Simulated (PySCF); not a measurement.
# C$_{4}$H$_{21}$ClOSi$_{6}$: what the fields show

Input

```
{"job": {"xc": "CAM-B3LYP", "basis": "6-31G*", "kind": "nmr", "pop": true}, "charge": 0, "multiplicity": 1}
C      4.972529     0.685460    -1.480176
Si     4.563990     0.853385     0.372871
O      4.906114    -0.537294     1.165833
Si     2.285805     0.974359     0.757876
Si     1.012626    -0.822256    -0.022456
Cl     0.866347    -0.544763    -2.088915
Si    -1.192277    -1.321329     0.605962
Si    -1.938807    -3.391702    -0.180453
Si    -2.640358     0.461702     0.086621
C     -4.177181     0.474851     1.223953
C     -3.235413     0.303216    -1.721114
C     -1.736874     2.136030     0.270745
H      4.737548     1.597351    -2.019980
H      6.024084     0.468466    -1.654474
H      4.396284    -0.116541    -1.935360
H      5.453940     1.908432     0.897785
H      5.760653    -0.957493     1.115618
H      1.967895     1.104634     2.192119
H      1.765900     2.230496     0.182055
H      1.841825    -2.044129     0.025191
H     -1.106936    -1.431063     2.087244
H     -1.908545    -3.448183    -1.643811
H     -3.324540    -3.686023     0.206213
H     -1.143262    -4.529266     0.291670
H     -4.742297    -0.447342     1.127836
H     -4.850359     1.296110     0.994162
H     -3.887443     0.571490     2.265631
H     -3.799103    -0.612464    -1.875455
H     -3.870651     1.132839    -2.018655
H     -2.388397     0.282994    -2.400408
H     -0.918025     2.208982    -0.438861
H     -1.314508     2.249987     1.264819
H     -2.397502     2.980886     0.095564
```

Command:

```sh
OMP_NUM_THREADS=1 python ens_run.py task.json out
```

Geometry: GFN2-xTB.

All numbers below come from PySCF, CAM-B3LYP/6-31G*, SCF density, gas phase, non-relativistic.

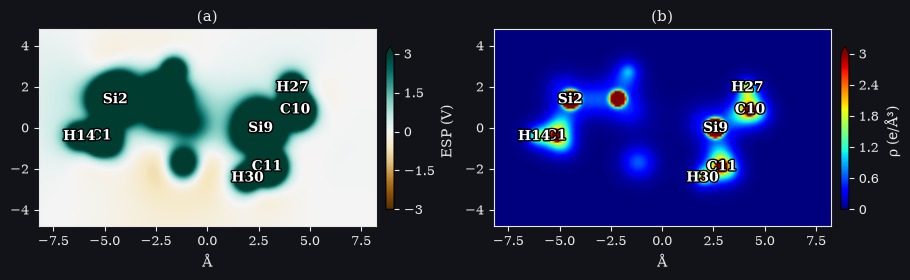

Figure 1. (a) molecular electrostatic potential; (b) total electron density on the plane of atoms Si9, C11 and H30.

Q: Read the bonding off the picture.

A: The section cuts through C, Si and H sites.
C–Si (1.90 Å): the density is about 0.94 e/Å³ at the midpoint.
C–H (1.09 Å): the density is about 1.9 e/Å³ at the midpoint.
In this plane, outside the dense part of the molecule, the potential is most negative (−0.7 V) near Cl6, which lies off the plane.

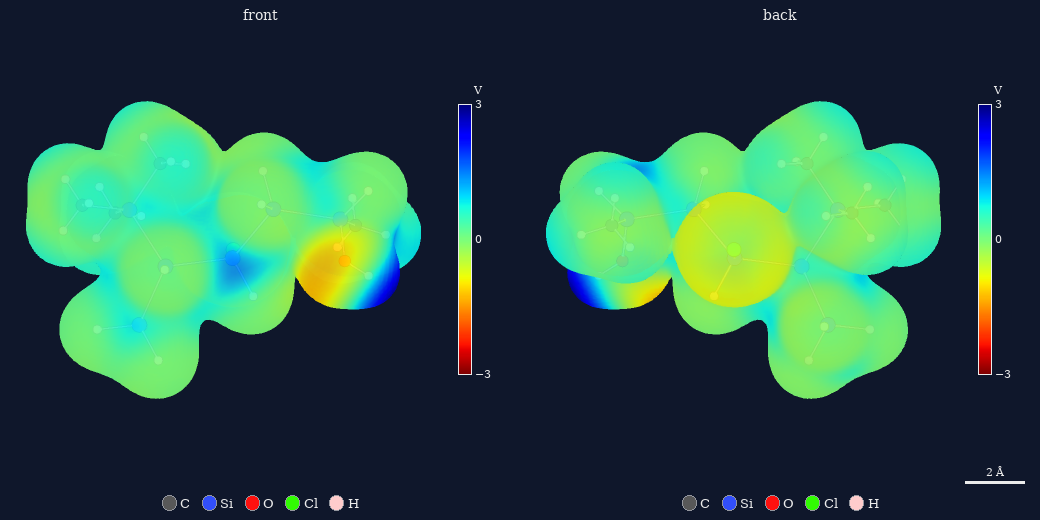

Figure 2. The electrostatic potential painted on the density surface at 0.002 e/bohr³, seen from the front and from behind; the colour scale runs from red (negative) to blue (positive).

Q: Which sites attract a positive test charge, and which a negative one?

A: A positive charge is drawn to the negative regions and a negative charge to the positive ones. The most negative region (about −1.2 V, or −28 kcal/mol for a unit charge) lies over O3, the most positive (about +2.5 V, or +58 kcal/mol for a unit charge) over H17. O3 is a likely acceptor of a hydrogen bond.

Cost: the CAM-B3LYP/6-31G* NMR shielding run behind this (33 atoms in its input) needed 2.6 min of wall time on one thread of Intel Xeon Platinum 8581C, with a peak memory of 1.7 GiB. The host was shared, so the time is rough.
